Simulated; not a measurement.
Single-point calculation of GaNO

System: GaNO (slab, 3 atoms in the cell).
Method: DFT PBE+D3(BJ), scalar-relativistic, plane waves, PAW, PAW set soft_1, spin-polarised.

Figures and captions count atoms from 1; the log counts them from 0 in places.

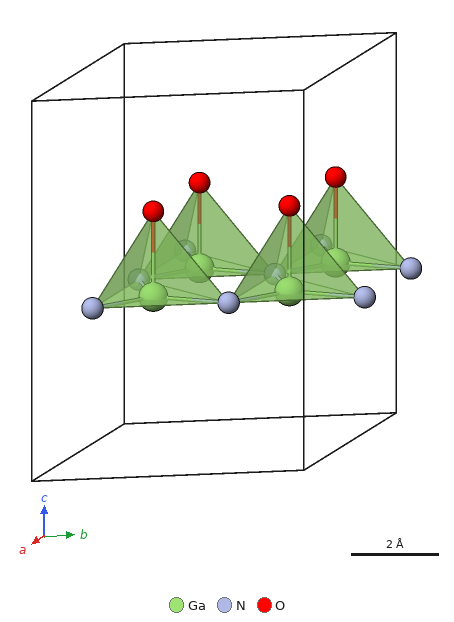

Figure 1. The structure (polyhedral view of the 2 × 2 repeat of the cell, with the vacuum cut short, seen slightly off an axis; polyhedra are completed across the faces of the cell). An atom can appear more than once, as a periodic image.

### Input file
```yaml
crystal:
  lattice:
    - [3.2065728721, 0.0, 0.0]
    - [-1.603286436, 2.7769735663, 0.0]
    - [0.0, 0.0, 17.0]
  atoms:
    - { symbol: Ga, position: [0.3333333333, 0.6666666667, 0.2352941176] }
    - { symbol: "N", position: [0.6666666667, 0.3333333333, 0.2352941176] }
    - { symbol: O, position: [0.3333333333, 0.6666666667, 0.3547058824], spin: 2.0 }
basis:
  ecutwfc: 420
kpoints:
  mp_grid: { grid: [9, 9, 1] }
hamiltonian:
  xc: pbe
  pseudopotentials: { kind: paw, paw: { folder: soft_1 } }
  dispersion: d3bj
scf:
  occupations: { method: gaussian, width: 0.05 }
output:
  forces: true
  eigenvalues: true
  populations: true
magnetization:
  spin_polarized: true
efield:
  axis: 3
  dipole_correction: true
  ramp_width: 0.04
```

Launch command:
```bash
dft run input.yaml --threads 1 --pin off --max-ram 3072MiB --backend cpu --events-out ev --progress --plain --runs-dir out
```

### Output
```
Engine: dft, aarch64-unknown-linux-gnu
Pseudopotentials: kind: paw
Pseudopotential: Ga, paw, valence charge 13, recommended cutoff 420 eV (normal), [file]
Pseudopotential: N, paw, valence charge 5, recommended cutoff 420 eV (normal), [file]
Pseudopotential: O, paw, valence charge 6, recommended cutoff 420 eV (normal), [file]
Functional definition: PBE
  parameter kappa = 0.804
  parameter beta = 0.06672455060314922
  exchange = pbe_x(kappa = kappa, mu = beta*pi^2/3)
  correlation = pbe_c(beta = beta)
Crystal: 3 atoms, lattice volume = 151.378 Å³
Basis set: ecut = 420 eV, 2985 PW (Γ), exchange–correlation on 48×48×240 points (8 copies of the dense FFT grid, shifted against one another)
Bands: 17, of which v1, the nominal top of the filled ones, is band 12 counted from 1 (11 counted from 0)
Symmetry: 6 space group operations
k-points: 12 of 81 (time reversal used)
Non-local potential: Ga, projectors of the file, l = 0: 2, l = 1: 2, l = 2: 3, l = 3: 1
Non-local potential: N, projectors of the file, l = 0: 2, l = 1: 2, l = 2: 1
Non-local potential: O, projectors of the file, l = 0: 2, l = 1: 2, l = 2: 1
PAW form: soft (Blöchl's): semilocal exchange-correlation on the pseudo side does not see the compensation charge
PAW one-centre angular grid: Ga, 590 points (default); XC on 64 Gauss nodes
PAW one-centre angular grid: N, 110 points (default); XC on 64 Gauss nodes
PAW one-centre angular grid: O, 110 points (default); XC on 64 Gauss nodes
Initial density: superposition of atomic densities (neutral atoms: chi_scale 0, normalization atom)
Starting moments: Σ|m| = 2 μB on 1 of 3 sites
Initial wavefunctions: pseudopotential atomic-orbital guess
Functional: x = pbe(κ = 0.804, μ = 0.2195149727645171), c = pbe(β = 0.06672455060314922)
SCF iter   1: F=—  HF=-4732.240778 eV  |F-HF|=—  |Δ(HF+E_count)|=         —  Δρ=3.99e-2 (↑3.95e-2 ↓3.99e-2)  dr2=1.06e1  dr2_m=2.34e-1  M=2.000 μB ∫|m|=2.029 μB  β_m=0.30  ethr=3.10e-3  p=-0.000 e·Å  D=-4.77e-6 V/Å  ΔV_dip=0.00 eV  dr2_dipole=1.27e-2  V_vac-E_F(+/−)=8.81/8.81 eV  ⟨swp⟩=6.9  Hψ=2330  notcnv=0
efield: sawtooth ramp at fractional position 0.7750 (placed from the atoms, in the widest stretch of the axis that holds none; the zero of the levels goes with the place), width 0.0400; the density the first Hamiltonian is built on has a dipole p = -0.000 e·Å; the dipole correction subtracts the counter field D = -4.77e-6 V/Å, which shifts the + side's vacuum level by +0.00 eV against the − side's; the planar-averaged density in the ramp window peaks in size at 5.5e-6 e/Å³
preconditioner: auto → none  [insulator: Δε(μ)=0.075 eV  Ē_g=15.635 eV  σ=0.050 eV  W_gap=0.71  n_scr=10 (ndim 8)  ℏωp=14.8 eV  f_vac=0.674  D(μ)=1.58/eV (n_scr^D=6)  ε∞_Penn≈1.9]
SCF iter   2: F=—  HF=-4732.831287 eV  |F-HF|=—  |Δ(HF+E_count)|=   5.91e-1  Δρ=9.38e-2 (↑3.30e-2 ↓9.38e-2)  dr2=4.34e1  dr2_m=2.61e0  M=0.271 μB ∫|m|=0.490 μB  β_m=0.30  ethr=3.10e-3  p=0.044 e·Å  D=5.24e-2 V/Å  ΔV_dip=-0.89 eV  dr2_dipole=6.68e0  V_vac-E_F(+/−)=6.55/7.44 eV  ⟨swp⟩=3.1  Hψ=1065  notcnv=0  defer=14  κ⁻¹=1.0e0(r=1)
SCF iter   3: F=—  HF=-4730.357291 eV  |F-HF|=—  |Δ(HF+E_count)|=    2.47e0  Δρ=2.81e-2 (↑1.47e-2 ↓2.81e-2)  dr2=2.63e0  dr2_m=3.63e-1  M=2.000 μB ∫|m|=2.025 μB  β_m=1.00  ethr=3.10e-3  p=-0.221 e·Å  D=-2.64e-1 V/Å  ΔV_dip=4.49 eV  dr2_dipole=3.19e-1  V_vac-E_F(+/−)=8.93/4.44 eV  ⟨swp⟩=3.6  Hψ=1109  notcnv=0  defer=21  κ⁻¹=2.1e-2(r=2)
SCF iter   4: F=—  HF=-4730.235144 eV  |F-HF|=—  |Δ(HF+E_count)|=   1.22e-1  Δρ=1.30e-2 (↑1.14e-2 ↓1.30e-2)  dr2=1.13e0  dr2_m=1.93e-2  M=2.000 μB ∫|m|=2.045 μB  β_m=0.30  ethr=3.10e-3  p=-0.184 e·Å  D=-2.20e-1 V/Å  ΔV_dip=3.73 eV  dr2_dipole=1.19e-1  V_vac-E_F(+/−)=8.51/4.78 eV  ⟨swp⟩=2.5  Hψ=804  notcnv=0  defer=15  κ⁻¹=2.7e-4(r=3)
SCF iter   5: F=—  HF=-4730.183662 eV  |F-HF|=—  |Δ(HF+E_count)|=   5.15e-2  Δρ=1.02e-2 (↑6.75e-3 ↓1.02e-2)  dr2=5.46e-2  dr2_m=8.35e-2  M=2.000 μB ∫|m|=2.041 μB  β_m=1.20  ethr=3.10e-3  p=-0.152 e·Å  D=-1.82e-1 V/Å  ΔV_dip=3.09 eV  dr2_dipole=7.25e-3  V_vac-E_F(+/−)=8.26/5.17 eV  ⟨swp⟩=2.0  Hψ=608  notcnv=0  defer=15
Mixer restart at iter 5: flushing history
spin-set hold released at iteration 5 (site moments contracting): the magnetisation degrees of freedom join the quasi-Newton model from the next iteration; the mixer history was flushed
SCF iter   6: F=—  HF=-4730.251496 eV  |F-HF|=—  |Δ(HF+E_count)|=   6.78e-2  Δρ=2.71e-3 (↑2.23e-3 ↓2.71e-3)  dr2=1.16e-2  dr2_m=1.09e-3  M=2.000 μB ∫|m|=2.064 μB  β_m=1.20  ethr=2.27e-4  p=-0.185 e·Å  D=-2.21e-1 V/Å  ΔV_dip=3.76 eV  dr2_dipole=2.70e-4  V_vac-E_F(+/−)=8.49/4.73 eV  ⟨swp⟩=2.9  Hψ=943  notcnv=0  defer=18  κ⁻¹=1.0e0(r=1)
density mixer auto → broyden: gapped, with few screened modes (density of states about μ 0.86 of a free-electron gas's, 10 screened modes)
SCF iter   7: F=—  HF=-4730.263732 eV  |F-HF|=—  |Δ(HF+E_count)|=   1.22e-2  Δρ=1.85e-3 (↑1.57e-3 ↓1.85e-3)  dr2=1.19e-2  dr2_m=3.28e-4  M=2.000 μB ∫|m|=2.072 μB  β_m=1.20  ethr=4.82e-5  p=-0.192 e·Å  D=-2.29e-1 V/Å  ΔV_dip=3.89 eV  dr2_dipole=7.21e-4  V_vac-E_F(+/−)=8.52/4.63 eV  ⟨swp⟩=1.6  Hψ=540  notcnv=0  defer=17  κ⁻¹=8.9e-2(r=2)
SCF iter   8: F=—  HF=-4730.267031 eV  |F-HF|=—  |Δ(HF+E_count)|=   3.30e-3  Δρ=1.79e-3 (↑1.28e-3 ↓1.79e-3)  dr2=8.21e-3  dr2_m=4.92e-4  M=2.000 μB ∫|m|=2.070 μB  β_m=1.20  ethr=4.82e-5  p=-0.185 e·Å  D=-2.21e-1 V/Å  ΔV_dip=3.76 eV  dr2_dipole=1.10e-3  V_vac-E_F(+/−)=8.48/4.72 eV  ⟨swp⟩=2.0  Hψ=460  notcnv=0  defer=17  κ⁻¹=1.5e-2(r=3)
SCF iter   9: F=—  HF=-4730.275468 eV  |F-HF|=—  |Δ(HF+E_count)|=   8.44e-3  Δρ=4.91e-4 (↑4.37e-4 ↓4.91e-4)  dr2=4.55e-4  dr2_m=3.88e-5  M=2.000 μB ∫|m|=2.076 μB  β_m=1.20  ethr=3.42e-5  p=-0.194 e·Å  D=-2.32e-1 V/Å  ΔV_dip=3.94 eV  dr2_dipole=1.29e-5  V_vac-E_F(+/−)=8.52/4.58 eV  ⟨swp⟩=2.6  Hψ=621  notcnv=0  defer=17  κ⁻¹=3.7e-3(r=4)
SCF iter  10: F=—  HF=-4730.277001 eV  |F-HF|=—  |Δ(HF+E_count)|=   1.53e-3  Δρ=1.39e-4 (↑1.37e-4 ↓1.39e-4)  dr2=4.50e-5  dr2_m=4.22e-7  M=2.000 μB ∫|m|=2.076 μB  β_m=1.20  ethr=1.90e-6  p=-0.194 e·Å  D=-2.32e-1 V/Å  ΔV_dip=3.94 eV  dr2_dipole=8.52e-7  V_vac-E_F(+/−)=8.51/4.56 eV  ⟨swp⟩=2.0  Hψ=658  notcnv=0  defer=17  κ⁻¹=2.9e-4(r=5)
SCF iter  11: F=—  HF=-4730.277095 eV  |F-HF|=—  |Δ(HF+E_count)|=   9.34e-5  Δρ=7.01e-5 (↑4.49e-5 ↓7.01e-5)  dr2=1.58e-5  dr2_m=3.19e-7  M=2.000 μB ∫|m|=2.076 μB  β_m=1.20  ethr=1.88e-7  p=-0.194 e·Å  D=-2.32e-1 V/Å  ΔV_dip=3.94 eV  dr2_dipole=1.71e-6  V_vac-E_F(+/−)=8.50/4.56 eV  ⟨swp⟩=2.0  Hψ=694  notcnv=0  defer=17  κ⁻¹=4.3e-5(r=6)
SCF iter  12: F=—  HF=-4730.277108 eV  |F-HF|=—  |Δ(HF+E_count)|=   1.30e-5  Δρ=2.19e-5 (↑1.85e-5 ↓2.19e-5)  dr2=9.53e-7  dr2_m=5.11e-8  M=2.000 μB ∫|m|=2.076 μB  β_m=1.20  ethr=6.58e-8  p=-0.194 e·Å  D=-2.31e-1 V/Å  ΔV_dip=3.93 eV  dr2_dipole=7.44e-9  V_vac-E_F(+/−)=8.50/4.57 eV  ⟨swp⟩=1.5  Hψ=403  notcnv=0  defer=17  κ⁻¹=6.0e-6(r=7)
SCF iter  13: F=—  HF=-4730.277111 eV  |F-HF|=—  |Δ(HF+E_count)|=   2.61e-6  Δρ=7.10e-6 (↑5.58e-6 ↓7.10e-6)  dr2=1.01e-7  dr2_m=3.79e-9  M=2.000 μB ∫|m|=2.076 μB  β_m=1.20  ethr=3.97e-9  p=-0.194 e·Å  D=-2.31e-1 V/Å  ΔV_dip=3.93 eV  dr2_dipole=4.99e-9  V_vac-E_F(+/−)=8.50/4.57 eV  ⟨swp⟩=2.0  Hψ=671  notcnv=0  defer=17  κ⁻¹=7.3e-7(r=8)
SCF iter  14: F=-4730.277111 eV  HF=-4730.277111 eV  |F-HF|=2.09e-8  |Δ(HF+E_count)|=   2.86e-7  Δρ=3.56e-6 (↑2.67e-6 ↓3.56e-6)  dr2=3.57e-8  dr2_m=6.79e-10  M=2.000 μB ∫|m|=2.076 μB  ethr=4.17e-10  p=-0.194 e·Å  D=-2.31e-1 V/Å  ΔV_dip=3.93 eV  dr2_dipole=2.27e-9  V_vac-E_F(+/−)=8.50/4.57 eV  ⟨swp⟩=10.2  Hψ=2217  notcnv=0
SCF 1 converged in 14 iterations: F = -4730.277111 eV  dr2 = 3.57e-8
  greatest PAW one-centre occupation: 0.996 electrons in one spin orbital (limit 2), on the Ga atom at site 0 (counted from 0), in its partial waves of l = 2
```

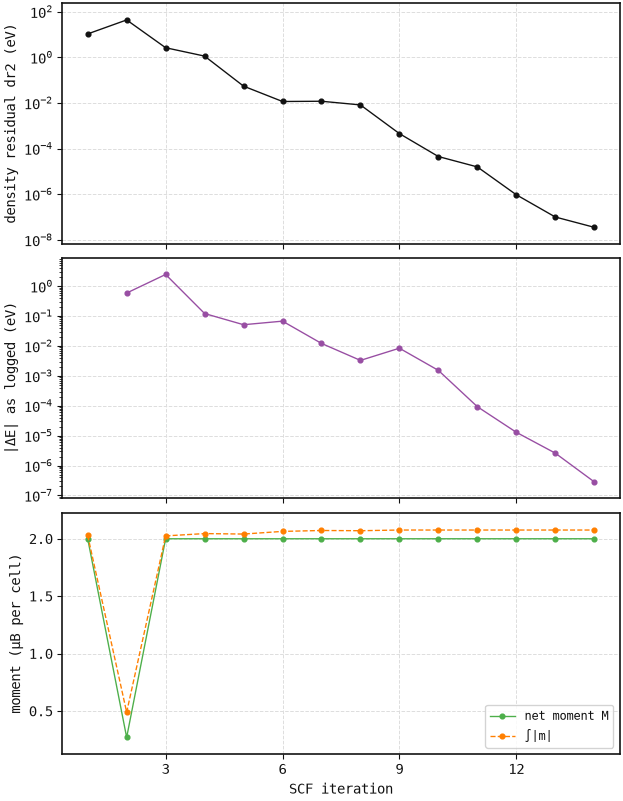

Figure 2. Convergence of the self-consistent field: density residual dr2, size of the energy change and magnetic moment against the SCF iteration. The residual comes down, with one marked jump up, by a factor of about 4, at step 2. The net moment starts and ends at 2.0 μB per cell, with excursions between 0.3 and 2.0 on the way.

```
this state was not tested for a lower state beside it, because the mixer in use, unlike msr1, does not test its closes by its own steps (another_mixer; see scf.mixing.algorithm and scf.lower_state_search)
SCF converged after 14 iterations
Magnetization: 2.0000 μB (13.0000 up, 11.0000 down)
Absolute magnetization: 2.0763 μB (∫|ρ↑−ρ↓|, with the PAW one-centre terms)
Spin contamination: 0.0110 ħ² per cell (⟨S²⟩ above its minimum at these occupations)
Per-site moments (μB) at R_I (Å): [(0.0018864098662509721, 0.7636677307358867), (0.35709021233732696, 0.7636677307358867), (1.3481640481816106, 0.8373750006600003)]
Free energy (F): -4730.277111 eV
Harris-Foulkes:  -4730.277111 eV  (|F-HF|=2.09e-8)
Internal energy: -4730.275973 eV  (E = F + TS)
E sigma→0 (E₀):  -4730.276542 eV
Entropy (-TS):   -0.001138 eV (-0.379 meV/atom)
Fermi energy:    -3.613645 eV
Dipole field:    D = -0.231385 V/Å  (p = -0.193568 e·Å, saw-weighted, corrected)
Work function:   Φ+ = 8.5016 eV   Φ− = 4.5681 eV
Levels:          The Fermi level and band energies are counted from a zero that moves with the ramp; work functions are not
--- Per-component energies (eV) ---
  E_band       = -307.607316
  E_kinetic    = 399.901506
  E_local      = -12739.441857  (includes V_loc(G=0)·N_el)
  E_nonlocal   = -0.853147
  E_hartree    = 6364.423401
  E_xc         = -190.069946
  E_vxc        = -216.867413  (∫ρ·V_xc dr)
  E_paw        = -2285.193911  (= ΣΔE_a)
  E_vpaw       = -476.416327  (= ΣTr[D̂ρ^β])
  E_aug_tail   = 0.001358  (compensation charges beyond the density's cutoff)
  E_efield     = 0.022394  (sawtooth field / dipole correction)
  E_vefield    = -2.773475  (∫n·V_field dr)
  E_ewald      = 3721.213207
  E_disp       = -0.278978  (pairwise vdW)
  E_smearing   = -0.001138  (= −TS)
  E_closure    = 0.000000  (closes the sum)
  Σ components = -4730.277111   (vs F -4730.277111, Δ=0.00e0)
--- Forces (eV/Å), atoms counted from 1 ---
  atom   1  Ga     0.00000000     0.00000000     1.71627305
  atom   2  N     -0.00000000    -0.00000000    -1.56320524
  atom   3  O     -0.00000000    -0.00000000    -0.15315624
  max |Σ_I F_I| component: 8.84e-5 eV/Å
--- Band table (eV; the first three rows and the last of 24) ---
  k-point 0 ↑: bands = ["-21.6547", "-19.4770", "-17.1934", "-17.1934", "-16.8160", "-16.8160", "-16.1026", "-7.5419", "-5.9346", "-5.9346", "-5.2517", "-4.5345", "-4.5345", "-0.9072", "0.9361", "2.5082", "4.2620"]
  k-point 1 ↑: bands = ["-21.6161", "-19.3931", "-17.1822", "-17.1572", "-16.8326", "-16.8183", "-16.0650", "-7.4339", "-6.3137", "-5.9942", "-5.5831", "-4.7345", "-4.6468", "-0.5111", "1.2781", "2.7773", "4.4486"]
  k-point 2 ↑: bands = ["-21.5190", "-19.1866", "-17.1280", "-17.0632", "-16.8738", "-16.8241", "-15.9424", "-7.6741", "-7.0513", "-6.1805", "-6.0893", "-5.1607", "-4.6081", "0.1803", "2.0939", "3.4506", "4.7412"]
  k-point 11 ↓: bands = ["-18.8760", "-18.4246", "-16.9192", "-16.8665", "-16.8586", "-16.8125", "-14.7539", "-9.5205", "-8.3364", "-4.5636", "-4.4293", "-3.6925", "-2.6816", "2.2782", "4.9416", "6.4787", "6.7266"]
--- Löwdin populations: 3 sites ---
  site symbol       q [e]    m [muB]
     0     Ga     12.1064    -0.0620
     1      N      5.6729     0.5073
     2      O      6.1538     1.5596
  spilling = 0.002785 (of n_electrons = 24.000000)
```

### File populations.tsv
```
# site	symbol	l	j	q_up	q_dn
# orbitals = lowdin
# n_electrons = 24.000000
# spilling = 0.002785
0	Ga	0_4S	-	0.389071	0.406998
0	Ga	1_4P	-	0.641331	0.690273
0	Ga	2_3D	-	4.991821	4.986910
1	N	0_2S	-	0.730281	0.709673
1	N	1_2P	-	2.359830	1.873159
2	O	0_2S	-	0.954439	0.947171
2	O	1_2P	-	2.902258	1.349941
```

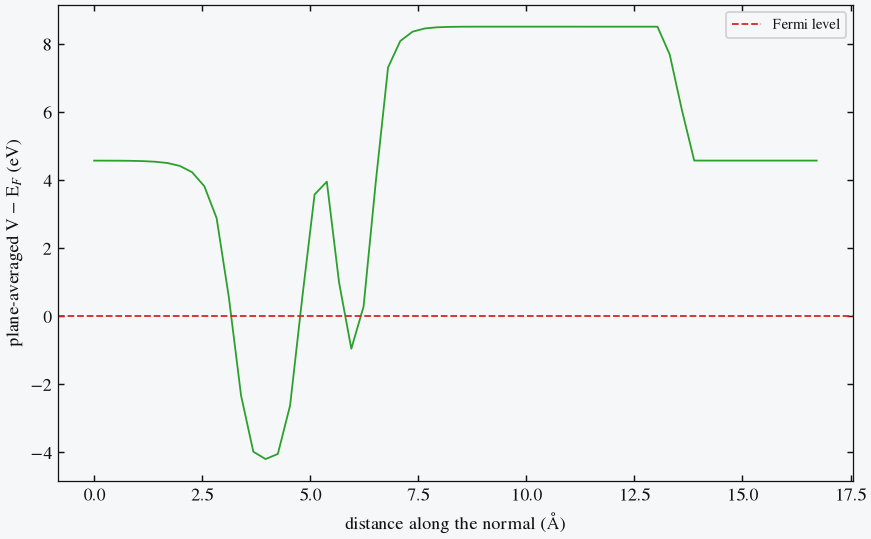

Figure 3. Plane average of the electrostatic potential energy of an electron across the cell, from the Fermi level. The vacuum level lies 8.50 eV above the Fermi level on the upper side and 4.57 eV on the lower.

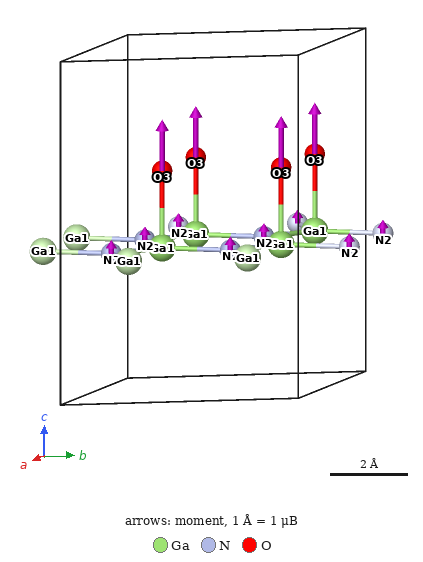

Figure 4. Magnetic moments of the sites as pink arrows (ball-and-stick view of the 2 × 2 repeat of the cell, with the vacuum cut short, seen slightly off an axis; neighbours outside the cell are drawn fainter; atoms are numbered from 1 in the order of the input); small moments hardly show. The run is collinear, so the axis drawn is arbitrary. Site moments: O3 (1.35 μB); N2 (0.36 μB). They are counted near the atoms and needn't add up to the moment of the cell.

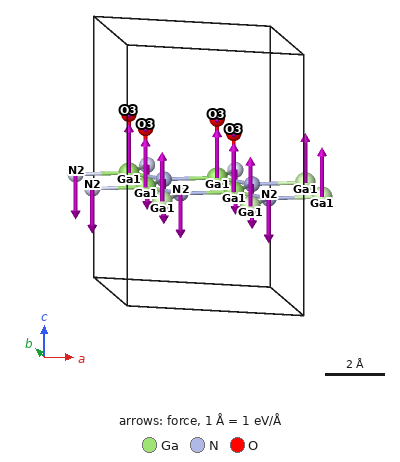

Figure 5. Forces on the atoms as pink arrows (ball-and-stick view of the 2 × 2 repeat of the cell, with the vacuum cut short, seen slightly off an axis; neighbours outside the cell are drawn fainter; atoms are numbered from 1 in the order of the input). The largest act on Ga1 (1.72 eV/Å); N2 (1.56 eV/Å). The geometry is not a stationary point of this energy.

### Key numbers

```tsv
quantity	value
outcome	converged
electrons treated	24
free energy	−4730.2771 eV
work function, top face	8.50 eV
work function, bottom face	4.57 eV
Fermi energy	−3.614 eV
gap on the k-point mesh	none (metallic)
net moment of the cell	2.00 μB
integrated absolute moment	2.08 μB
work function (upper face)	8.50 eV
largest force (length of the vector)	1.716 eV/Å
hardware	1 thread of Arm Neoverse V1, 24 GiB of memory available, shared host
wall time	12 s
peak memory	0.35 GiB
```

### Notes

Warnings of the run: the state was not tested for a lower one.
